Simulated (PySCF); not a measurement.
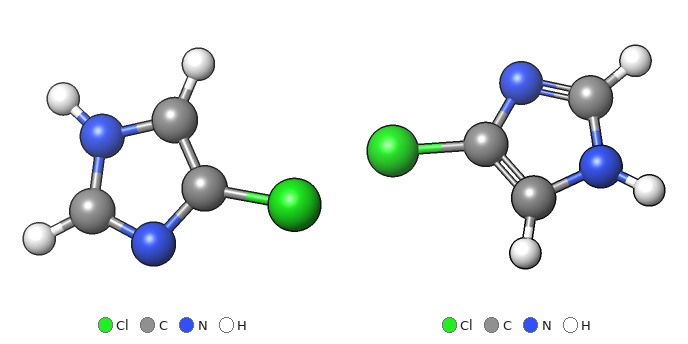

Both panels show the same species.

The computed structure is the end point of a PBE0-D3(BJ)/def2-SVP optimisation. No frequency run is at hand to confirm it as a minimum.

> Count the atoms of each element.

C3H3ClN2, 9 atoms: 3 carbon, 3 hydrogen, 1 chlorine and 2 nitrogen.

> How many sets of symmetry-equivalent atoms are there?

9: 1 Cl, 1 C, 1 C, 1 N, 1 C, 1 N, 1 H, 1 H, 1 H.

> Describe its rings.

Independent rings (smallest set): 1 of 5 members, 1 of them aromatic.

Cost: the PBE0-D3(BJ)/def2-SVP geometry optimisation behind this (9 atoms in its input) needed 22 s on one thread of Arm Neoverse V2, with a peak memory of 0.42 GiB. The host was shared, so the time is rough.
